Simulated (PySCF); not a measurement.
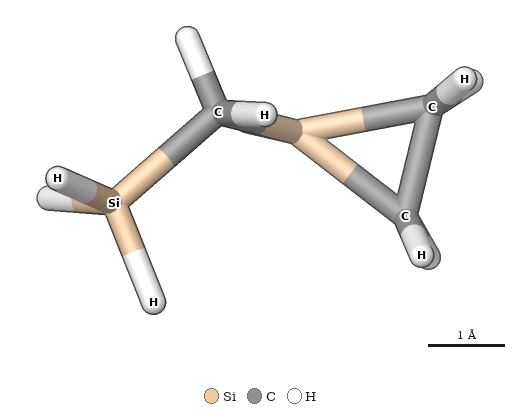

Figure 1. The structure (stick view, seen at a tilt).

## C3H10Si2: NMR shielding calculation

C3H10Si2, SMILES [SiH3]C[SiH]1CC1, computed with GIAO r2SCAN/IGLO-II NMR shielding, non-relativistic, gas phase (PySCF 2.14.0).

The run did not end well. The geometry comes from this level: GFN2-xTB, altered.

Input file:
```
{"job": {"kind": "nmr", "xc": "r2SCAN", "basis": "IGLO-II", "pop": false, "scf": {"max_cycle": 2}}, "charge": 0, "multiplicity": 1}
Si    -2.237797    -0.594522     0.844931
C     -1.173992     0.310947    -0.357684
Si     0.498451    -0.405617    -0.604983
C      1.869019     0.116306     0.481146
C      1.917139     0.710326    -0.890050
H     -2.412222    -1.932985     0.401548
H     -3.510920     0.035427     0.924541
H     -1.626240    -0.592278     2.125531
H     -1.070411     1.314491    -0.042267
H     -1.668377     0.344141    -1.291701
H      0.552987    -1.701926    -1.164497
H      1.702841     0.793423     1.264644
H      2.648329    -0.544985     0.713048
H      2.724298     0.405684    -1.485166
H      1.782617     1.749316    -0.940299
```

The first line tells a small driver script what to run in PySCF; the rest is the geometry in Å.

Hardware: 1 CPU thread, shared host.

Command:
```bash
OMP_NUM_THREADS=1 python <driver script> task.json out
```

Log:
```
final grid: 111200 points
cycle   1  E = -699.0331039913  dE =  4.247e-01  |g| = 6.810e-01  |ddm| = 2.946e+00
cycle   2  E = -698.8600938783  dE =  1.730e-01  |g| = 1.012e+00  |ddm| = 1.426e+00
SCF not converged, last energy = -698.8600938783
```

Outcome:

| quantity | value |
| --- | --- |
| outcome | not converged |
| total energy | −698.860094 hartree |
| HOMO | −3.59 eV |
| LUMO | 0.97 eV |
| dipole moment | 5.35 D |
| wall time | 18 s |
| peak memory | 0.56 GiB |

Some settings of this run were drawn to be unusual or wrong. The run did not converge. At least one of its steps failed, so the values that rest on that step are not results.

Hardware: one thread of Intel Xeon at 2.5 GHz. The machine was shared with other jobs.
